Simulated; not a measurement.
# HfB3: one candidate structure

Aim: relax HfB3 from this start, TiAl3 (D0_22) type (I4/mmm, No. 139), and see where it ends.

Computed with an electronic-structure code (DFT PBE, scalar-relativistic, plane waves, PAW, unless a step's input says otherwise).

**1. The structure to begin with**

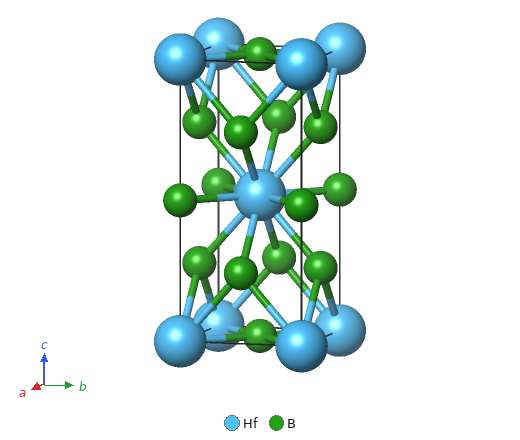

Start, viewed slightly off an axis; hafnium blue, boron green. Atoms on the faces are drawn again on the opposite ones. The cell drawn here is the conventional one.

Coordinates:

```
Hf B
1.0
    -1.63640    1.63640    3.65534
     1.63640   -1.63640    3.65534
     1.63640    1.63640   -3.65534
Hf B
1 3
Direct
  0.00000 0.00000 0.00000
  0.50000 0.50000 0.00000
  0.25000 0.75000 0.50000
  0.75000 0.25000 0.50000
```

**2. A first look at the start**

File input.yaml:

```yaml
crystal:
  lattice:
    - [-1.636400777, 1.636400777, 3.6553368007]
    - [1.636400777, -1.636400777, 3.6553368007]
    - [1.636400777, 1.636400777, -3.6553368007]
  atoms:
    - { symbol: Hf, position: [0.0, 0.0, 0.0] }
    - { symbol: B, position: [0.5, 0.5, 0.0] }
    - { symbol: B, position: [0.25, 0.75, 0.5] }
    - { symbol: B, position: [0.75, 0.25, 0.5] }
basis:
  ecutwfc: 420
kpoints:
  mp_grid: { grid: [8, 8, 8] }
hamiltonian:
  xc: pbe
scf:
  occupations: { method: gaussian, width: 0.1 }
  lower_state_search: "off"
output:
  forces: true
  stress: true
  eigenvalues: true
```

Command:

```
dft run input.yaml --threads 1 --pin off --max-ram 2560MiB --backend cpu --events-out ev --progress --plain --runs-dir out
```

The log of the run, cut to the lines that bear on the results:

```text
Warning: RAYON_NUM_THREADS=1 ignored (pool sized by the plan → 1); use --threads N
[...]
Pseudopotentials: kind: paw
Pseudopotential: Hf, paw, valence charge 26, recommended cutoff 420 eV (normal), Hf.paw
Pseudopotential: B, paw, valence charge 3, recommended cutoff 420 eV (normal), B.paw
Functional definition: PBE
[...]
Crystal: 4 atoms, lattice volume = 39.153 Å³
Basis set: ecut = 420 eV, 769 PW (Γ), exchange–correlation on 60×60×60 points (8 copies of the dense FFT grid, shifted against one another)
Bands: 22, of which v1, the nominal top of the filled ones, is band 18 counted from 1 (17 counted from 0)
Symmetry: 16 space group operations
Space group: I4/mmm (ITA 139), of the structure as read, at distance tolerance 3.4e-5 Å
k-points: 59 of 512
[...]
SCF iter   1: F=—  HF=-16186.928285 eV  |F-HF|=—  |Δ(HF+E_count)|=         —  Δρ=4.66e-3  dr2=8.19e-3  ethr=1.77e-3  ⟨swp⟩=4.2  Hψ=4796  notcnv=0
[...]
SCF iter   7: F=-16186.927428 eV  HF=-16186.927428 eV  |F-HF|=3.20e-9  |Δ(HF+E_count)|=   2.79e-8  Δρ=5.18e-6  dr2=9.29e-9  ethr=2.86e-10  ⟨swp⟩=5.3  Hψ=4910  notcnv=0
[...]
SCF converged after 7 iterations
Free energy (F): -16186.927428 eV
[...]
E sigma→0 (E₀):  -16186.925119 eV
Entropy (-TS):   -0.004616 eV (-1.154 meV/atom)
Fermi energy:    16.423859 eV
[...]
--- Forces (eV/Å), atoms counted from 1 ---
  atom   1  Hf     0.00000000     0.00000000     0.00000000
  atom   2  B     -0.00000000     0.00000000     0.00000000
  atom   3  B      0.00000000    -0.00000000     0.00000000
  atom   4  B      0.00000000     0.00000000     0.00000000
[...]
--- Stress (GPa, compression-positive) ---
       -1.957411      -0.000000      -0.000000
       -0.000000      -1.957411       0.000000
       -0.000000      -0.000000      16.093208
  P = ⅓ Tr σ = 4.0595 GPa (40.595 kbar)
--- Band table (eV; the first three rows and the last of 59) ---
  k-point 0: bands = ["-43.7317", "-12.6240", "-12.4815", "-12.4815", "3.9666", "6.2428", "6.2487", "6.2487", "6.2666", "6.3023", "6.3107", "6.3107", "12.0272", "13.2264", "13.9309", "13.9312", "13.9312", "17.5426", "18.2143", "18.2143", "20.6724", "22.3382"]
[...]
```

It took 2.4 s on 1 thread of Intel Xeon Platinum 8375C at 2.90GHz (Ice Lake), shared host; peak memory 0.4 GiB.

From the probe: pressure 4.1 GPa, largest force 0.00 eV/Å, gap on this mesh none (metal). Stress or forces are large, so a loose relaxation on a coarse mesh comes first.

**3. Rough relaxation on the coarse mesh**

input.yaml: that of step 2 with these lines changed.

```diff
@@ -23 +23,6 @@
   eigenvalues: true
+relax:
+  adjacent_minimum: "off"
+  f_tol: 0.04
+  max_steps: 70
+  cell: { stress_tol: 0.4 }
```

Command:

```
dft run input.yaml --threads 1 --pin off --max-ram 2560MiB --backend cpu --events-out ev --progress --plain --runs-dir out
```

The log of the run:

```text
Warning: RAYON_NUM_THREADS=1 ignored (pool sized by the plan → 1); use --threads N
Engine: dft, x86_64-unknown-linux-gnu
Pseudopotentials: kind: paw
Pseudopotential: Hf, paw, valence charge 26, recommended cutoff 420 eV (normal), Hf.paw
Pseudopotential: B, paw, valence charge 3, recommended cutoff 420 eV (normal), B.paw
Functional definition: PBE
  parameter kappa = 0.804
  parameter beta = 0.06672455060314922
  exchange = pbe_x(kappa = kappa, mu = beta*pi^2/3)
  correlation = pbe_c(beta = beta)
Crystal: 4 atoms, lattice volume = 39.153 Å³
Basis set: ecut = 420 eV, 769 PW (Γ), exchange–correlation on 60×60×60 points (8 copies of the dense FFT grid, shifted against one another)
Bands: 22, of which v1, the nominal top of the filled ones, is band 18 counted from 1 (17 counted from 0)
Symmetry: 16 space group operations
Space group: I4/mmm (ITA 139), of the structure as read, at distance tolerance 3.4e-5 Å
k-points: 59 of 512
Non-local potential: Hf, projectors of the file, l = 0: 3, l = 1: 2, l = 2: 2, l = 3: 3
Non-local potential: B, projectors of the file, l = 0: 2, l = 1: 2, l = 2: 1
PAW form: soft (Blöchl's): semilocal exchange-correlation on the pseudo side does not see the compensation charge
PAW one-centre angular grid: Hf, 590 points (default); XC on 64 Gauss nodes
PAW one-centre angular grid: B, 110 points (default); XC on 64 Gauss nodes
Initial density: superposition of atomic densities (neutral atoms: chi_scale 0, normalization atom), corrected by the library's trained network
Initial wavefunctions: pseudopotential atomic-orbital guess
Functional: x = pbe(κ = 0.804, μ = 0.2195149727645171), c = pbe(β = 0.06672455060314922)
SCF iter   1: F=—  HF=-16186.928285 eV  |F-HF|=—  |Δ(HF+E_count)|=         —  Δρ=4.66e-3  dr2=8.19e-3  ethr=1.77e-3  ⟨swp⟩=4.2  Hψ=4796  notcnv=0
preconditioner: auto → Kerker (q_TF=auto, 2.678 Å⁻¹)  [metal: Δε(μ)=0.033 eV  Ē_g=14.996 eV  σ=0.100 eV  W_gap=0.18  n_scr=10 (ndim 8)  ℏωp=34.1 eV  f_vac=0.000  D(μ)=0.93/eV (n_scr^D=2)]
SCF iter   2: F=—  HF=-16186.928128 eV  |F-HF|=—  |Δ(HF+E_count)|=   1.57e-4  Δρ=2.69e-3  dr2=2.38e-3  ethr=2.34e-5  ⟨swp⟩=2.8  Hψ=2732  notcnv=0
SCF iter   3: F=—  HF=-16186.927714 eV  |F-HF|=—  |Δ(HF+E_count)|=   4.14e-4  Δρ=1.20e-3  dr2=5.62e-4  ethr=6.81e-6  ⟨swp⟩=2.2  Hψ=1896  notcnv=0
SCF iter   4: F=—  HF=-16186.927429 eV  |F-HF|=—  |Δ(HF+E_count)|=   2.85e-4  Δρ=3.65e-4  dr2=4.67e-5  ethr=1.60e-6  ⟨swp⟩=2.0  Hψ=2301  notcnv=0
SCF iter   5: F=—  HF=-16186.927428 eV  |F-HF|=—  |Δ(HF+E_count)|=   1.20e-6  Δρ=7.35e-5  dr2=1.43e-6  ethr=1.33e-7  ⟨swp⟩=2.2  Hψ=1825  notcnv=0
SCF iter   6: F=—  HF=-16186.927428 eV  |F-HF|=—  |Δ(HF+E_count)|=   4.47e-8  Δρ=1.85e-5  dr2=1.19e-7  ethr=4.09e-9  ⟨swp⟩=2.0  Hψ=2301  notcnv=0
SCF iter   7: F=-16186.927428 eV  HF=-16186.927428 eV  |F-HF|=3.19e-9  |Δ(HF+E_count)|=   2.78e-8  Δρ=5.18e-6  dr2=9.30e-9  ethr=2.86e-10  ⟨swp⟩=5.3  Hψ=4911  notcnv=0
SCF 1 converged in 7 iterations: F = -16186.927428 eV  dr2 = 9.30e-9
relax step   1: F+E_penalty+E_count = -16186.92742757 eV  Δ(F+E_penalty+E_count) = +0.000e0 eV  max|allowed force component| = 2.776e-17 eV/Å  Δτ_max = 0.0000 Å  P = +4.059 GPa  Ω = 39.153 Å³  (7 SCF iters, dr2 threshold 1.00e-7 eV, accepted)
Crystal: 4 atoms, lattice volume = 40.139 Å³
Basis set: ecut = 420 eV, 793 PW (Γ), exchange–correlation on 60×60×60 points (8 copies of the dense FFT grid, shifted against one another)
Initial density: handed on by an earlier stage of this run
Initial wavefunctions: those handed on with the density
iter 1 solved again at ethr=2.40e-4 eV; its pass at ethr=3.10e-3 eV (dr2=8.39e-2 eV) is discarded
SCF iter   1: F=—  HF=-16187.049171 eV  |F-HF|=—  |Δ(HF+E_count)|=         —  Δρ=1.00e-2  dr2=8.52e-2  ethr=2.40e-4  ⟨swp⟩=1.1  Hψ=7673  notcnv=0
preconditioner: auto → none  [insulator: Δε(μ)=0.116 eV  Ē_g=15.052 eV  σ=0.100 eV  W_gap=0.57  n_scr=10 (ndim 8)  ℏωp=33.7 eV  f_vac=0.000  D(μ)=1.03/eV (n_scr^D=10)  ε∞_Penn≈6.0]
SCF iter   2: F=—  HF=-16187.029254 eV  |F-HF|=—  |Δ(HF+E_count)|=   1.99e-2  Δρ=2.77e-3  dr2=3.76e-3  ethr=2.40e-4  ⟨swp⟩=2.0  Hψ=1794  notcnv=0
SCF iter   3: F=—  HF=-16187.028338 eV  |F-HF|=—  |Δ(HF+E_count)|=   9.16e-4  Δρ=8.72e-4  dr2=2.41e-4  ethr=1.07e-5  ⟨swp⟩=2.0  Hψ=2251  notcnv=0
SCF iter   4: F=—  HF=-16187.028132 eV  |F-HF|=—  |Δ(HF+E_count)|=   2.07e-4  Δρ=3.96e-4  dr2=2.75e-5  ethr=6.89e-7  ⟨swp⟩=2.0  Hψ=2323  notcnv=0
SCF iter   5: F=—  HF=-16187.028142 eV  |F-HF|=—  |Δ(HF+E_count)|=   1.08e-5  Δρ=9.32e-5  dr2=1.18e-6  ethr=7.84e-8  ⟨swp⟩=2.0  Hψ=1773  notcnv=0
SCF iter   6: F=-16187.028143 eV  HF=-16187.028143 eV  |F-HF|=5.21e-8  |Δ(HF+E_count)|=   7.20e-7  Δρ=1.36e-5  dr2=3.47e-8  ethr=1.14e-9  ⟨swp⟩=6.8  Hψ=6529  notcnv=0
SCF 2 converged in 6 iterations: F = -16187.028143 eV  dr2 = 3.47e-8
relax step   2: F+E_penalty+E_count = -16187.02814304 eV  Δ(F+E_penalty+E_count) = -1.007e-1 eV  max|allowed force component| = 1.388e-17 eV/Å  Δτ_max = 0.0000 Å  P = -0.236 GPa  Ω = 40.139 Å³  energy of the carried Pulay correction = -8.430e-4 eV  (6 SCF iters, dr2 threshold 4.00e-7 eV, accepted)
Crystal: 4 atoms, lattice volume = 40.110 Å³
iter 1 solved again at ethr=2.74e-7 eV; its pass at ethr=3.10e-3 eV (dr2=9.57e-5 eV) is discarded
SCF iter   1: F=—  HF=-16187.028300 eV  |F-HF|=—  |Δ(HF+E_count)|=         —  Δρ=3.24e-4  dr2=9.83e-5  ethr=2.74e-7  ⟨swp⟩=2.6  Hψ=7033  notcnv=0
preconditioner: auto → Kerker (q_TF=auto, 2.667 Å⁻¹)  [metal: Δε(μ)=0.086 eV  Ē_g=15.034 eV  σ=0.100 eV  W_gap=0.40  n_scr=10 (ndim 8)  ℏωp=33.7 eV  f_vac=0.000  D(μ)=1.05/eV (n_scr^D=10)]
SCF iter   2: F=—  HF=-16187.028283 eV  |F-HF|=—  |Δ(HF+E_count)|=   1.66e-5  Δρ=1.45e-4  dr2=1.94e-5  ethr=2.74e-7  ⟨swp⟩=1.2  Hψ=1313  notcnv=0
SCF iter   3: F=—  HF=-16187.028279 eV  |F-HF|=—  |Δ(HF+E_count)|=   4.96e-6  Δρ=3.46e-5  dr2=7.68e-7  ethr=5.54e-8  ⟨swp⟩=1.8  Hψ=1478  notcnv=0
SCF iter   4: F=-16187.028278 eV  HF=-16187.028278 eV  |F-HF|=3.81e-7  |Δ(HF+E_count)|=   1.54e-7  Δρ=1.52e-5  dr2=7.62e-8  ethr=1.14e-9  ⟨swp⟩=6.1  Hψ=6560  notcnv=0
SCF 3 converged in 4 iterations: F = -16187.028278 eV  dr2 = 7.62e-8
relax step   3: F+E_penalty+E_count = -16187.02827799 eV  Δ(F+E_penalty+E_count) = -1.350e-4 eV  max|allowed force component| = 2.429e-17 eV/Å  Δτ_max = 0.0000 Å  P = -0.053 GPa  Ω = 40.110 Å³  energy of the carried Pulay correction = -8.050e-4 eV  (4 SCF iters, dr2 threshold 4.00e-7 eV, accepted)
Initial wavefunctions: pseudopotential atomic-orbital guess (no wavefunctions were taken with the density)
iter 1 solved again at ethr=1.35e-8 eV; its pass at ethr=3.10e-3 eV (dr2=4.73e-6 eV) is discarded
SCF iter   1: F=—  HF=-16187.029752 eV  |F-HF|=—  |Δ(HF+E_count)|=         —  Δρ=1.26e-4  dr2=7.60e-7  ethr=1.35e-8  ⟨swp⟩=3.5  Hψ=8889  notcnv=0
preconditioner: auto → Kerker (q_TF=auto, 2.667 Å⁻¹)  [metal: Δε(μ)=0.088 eV  Ē_g=15.033 eV  σ=0.100 eV  W_gap=0.42  n_scr=10 (ndim 8)  ℏωp=33.7 eV  f_vac=0.000  D(μ)=1.05/eV (n_scr^D=10)]
SCF iter   2: F=—  HF=-16187.029758 eV  |F-HF|=—  |Δ(HF+E_count)|=   6.47e-6  Δρ=6.88e-5  dr2=2.37e-7  ethr=2.17e-9  ⟨swp⟩=2.0  Hψ=2323  notcnv=0
SCF iter   3: F=—  HF=-16187.029759 eV  |F-HF|=—  |Δ(HF+E_count)|=   9.00e-7  Δρ=4.06e-5  dr2=7.56e-8  ethr=6.78e-10  ⟨swp⟩=2.1  Hψ=2112  notcnv=0
SCF iter   4: F=—  HF=-16187.029759 eV  |F-HF|=—  |Δ(HF+E_count)|=   4.05e-7  Δρ=1.73e-5  dr2=1.42e-8  ethr=2.16e-10  ⟨swp⟩=2.0  Hψ=1777  notcnv=0
SCF iter   5: F=-16187.029759 eV  HF=-16187.029759 eV  |F-HF|=3.88e-9  |Δ(HF+E_count)|=   8.62e-8  Δρ=3.70e-6  dr2=7.27e-10  ethr=7.31e-12  ⟨swp⟩=3.2  Hψ=4992  notcnv=0
SCF 4 converged in 5 iterations: F = -16187.029759 eV  dr2 = 7.27e-10
relax step   4: F+E_penalty+E_count = -16187.02975947 eV  Δ(F+E_penalty+E_count) = -1.481e-3 eV  max|allowed force component| = 1.388e-17 eV/Å  Δτ_max = 0.0000 Å  P = -0.016 GPa  Ω = 40.110 Å³  stress off target by 8.99e-2 GPa  SCF on the basis re-selected at this cell (its energy is not comparable with the rows above)  (5 SCF iters)
basis re-selected at this cell: Δ(F+E_penalty+E_count) = -1.481e-3 eV, ΔP = +0.037 GPa vs the last step (what re-selecting the basis moved, of the pressure what is left beyond the Pulay correction that the steps carried, after the strain that the cell walked since its last selection, with what the two solves' SCF thresholds leave and, on support functions, any second-order correction that the steps lacked; it is no measure of the basis error at this ecutwfc). This SCF's stress stands 8.99e-2 GPa from its target on what of the cell is left free (relax.cell.stress_tol is 4.00e-1 GPa) and its largest allowed force component is 1.39e-17 eV/Å (relax.f_tol is 4.00e-2 eV/Å): within both
SCF converged after 5 iterations
Free energy (F): -16187.029759 eV
Harris-Foulkes:  -16187.029759 eV  (|F-HF|=3.88e-9)
Internal energy: -16187.024523 eV  (E = F + TS)
E sigma→0 (E₀):  -16187.027141 eV
Entropy (-TS):   -0.005236 eV (-1.309 meV/atom)
Fermi energy:    15.835286 eV
--- Per-component energies (eV) ---
  E_band       = 64.005841
  E_kinetic    = 561.286079
  E_local      = -6017.643712  (includes V_loc(G=0)·N_el)
  E_nonlocal   = -1205.845547
  E_hartree    = 2848.433986
  E_xc         = -395.453475
  E_vxc        = -379.643524  (∫ρ·V_xc dr)
  E_paw        = -7165.669413  (= ΣΔE_a)
  E_vpaw       = 1408.984741  (= ΣTr[D̂ρ^β])
  E_aug_tail   = -0.000007  (compensation charges beyond the density's cutoff)
  E_ewald      = -4812.132433
  E_smearing   = -0.005236  (= −TS)
  E_closure    = -0.000000  (closes the sum)
  Σ components = -16187.029759   (vs F -16187.029759, Δ=0.00e0)
--- Forces (eV/Å), atoms counted from 1 ---
  atom   1  Hf     0.00000000     0.00000000     0.00000000
  atom   2  B     -0.00000000     0.00000000    -0.00000000
  atom   3  B      0.00000000    -0.00000000     0.00000000
  atom   4  B      0.00000000    -0.00000000     0.00000000
  max |Σ_I F_I| component: 5.55e-17 eV/Å
--- Stress (GPa, compression-positive) ---
       -0.069169       0.000000      -0.000000
        0.000000      -0.069169      -0.000000
        0.000000       0.000000       0.089869
  P = ⅓ Tr σ = -0.0162 GPa (-0.162 kbar)
--- Band table (eV; the first three rows and the last of 59) ---
  k-point 0: bands = ["-44.2343", "-13.1193", "-12.9504", "-12.9504", "3.6766", "5.7455", "5.7474", "5.7474", "5.7614", "5.7984", "5.8064", "5.8064", "10.9714", "12.4928", "13.7789", "13.8406", "13.8406", "17.4006", "18.0248", "18.0248", "20.4240", "21.7905"]
  k-point 1: bands = ["-44.2289", "-13.1055", "-13.0164", "-13.0105", "4.1718", "5.7481", "5.7518", "5.7541", "5.7675", "5.7945", "5.7977", "5.8011", "11.4172", "11.8093", "12.7588", "13.5976", "14.4531", "15.4098", "19.0168", "19.0189", "21.5276", "22.4074"]
  k-point 2: bands = ["-44.2158", "-13.1668", "-13.1534", "-13.0732", "5.5016", "5.7524", "5.7675", "5.7694", "5.7726", "5.7889", "5.7908", "5.7908", "11.2159", "11.3100", "11.9248", "13.3812", "13.4922", "14.6452", "19.3537", "21.1528", "21.1780", "21.9796"]
  k-point 58: bands = ["-44.2337", "-13.1815", "-12.9578", "-12.9578", "5.7490", "5.7490", "5.7494", "5.7525", "5.7935", "5.7935", "5.7967", "6.1411", "6.3500", "13.2537", "14.6223", "14.6223", "15.9617", "19.3005", "19.3005", "19.9816", "19.9816", "20.0075"]
--- Relaxed structure (3 steps of the walk, 3 accepted, 1 SCFs on fresh bases) ---
  F+E_penalty+E_count = -16187.02975947 eV   max|allowed force component| = 1.388e-17 eV/Å   (the final SCF, on the basis selected at the relaxed cell)
  cell:  # Å, volume = 40.1098 Å³
    - [-1.6166735806984185, 1.6166735806984185, 3.8365907115707536]
    - [1.6166735806984185, -1.6166735806984185, 3.8365907115707536]
    - [1.6166735806984185, 1.6166735806984185, -3.8365907115707536]
  atoms:
    - { symbol: Hf, position: [5.516861603344967e-36, -3.218169268617897e-36, 2.2986923347270698e-36] }
    - { symbol: B, position: [0.5, 0.5, 2.9945617508065e-35] }
    - { symbol: B, position: [0.25000000000000006, 0.75, 0.5] }
    - { symbol: B, position: [0.75, 0.25000000000000006, 0.5] }
```

Wall time 11 s (1 thread of Intel Xeon Platinum 8375C at 2.90GHz (Ice Lake), shared host); peak memory 0.42 GiB.

Relaxation path:

```
step  energy from step 1 (eV/cell)  largest force component (eV/Å)  pressure (GPa)  volume (Å³)
   1                        0.0000                          0.0000            4.06        39.15
   2                       -0.1007                          0.0000           -0.24        40.14
   3                       -0.1008                          0.0000           -0.05        40.11
   4                       -0.1023                          0.0000           -0.02        40.11
```

Step 1 is the start. Step 4 repeats the geometry before it on a plane-wave basis chosen anew for that cell, so its energy need not be comparable with the rows above.

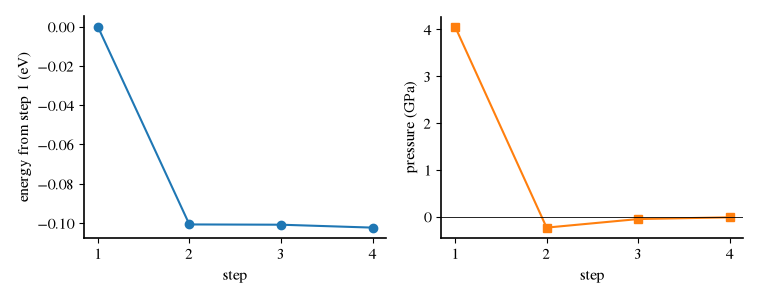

Energy and pressure along the relaxation.

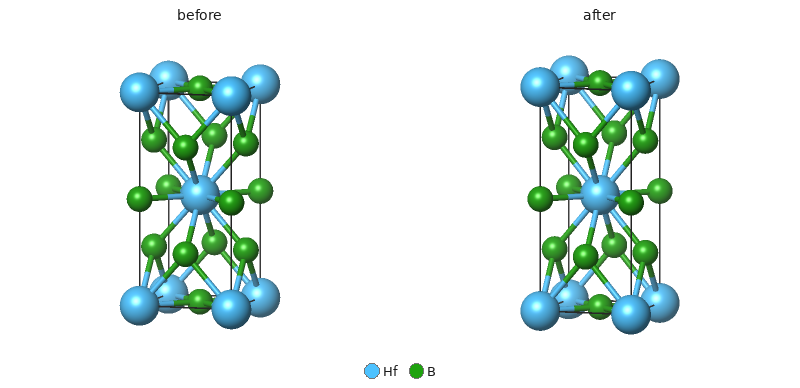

The structure before (left) and after (right) the relaxation, drawn at the same scale.

Lengths and angles in the start's conventional setting:

|  | before | after | change |
| --- | --- | --- | --- |
| a (Å) | 3.273 | 3.233 | -1.2 % |
| b (Å) | 3.273 | 3.233 | -1.2 % |
| c (Å) | 7.311 | 7.673 | +5.0 % |
| volume (Å³/atom) | 9.79 | 10.03 | +2.4 % |
| shortest distance (Å) | 2.314 | 2.286 | -1.2 % |
| space group (0.01 Å) | I4/mmm | I4/mmm | same |

The run keeps the 16 symmetry operations of the start, so it could not have lowered the symmetry.

(Continued in part 2 of 2.)
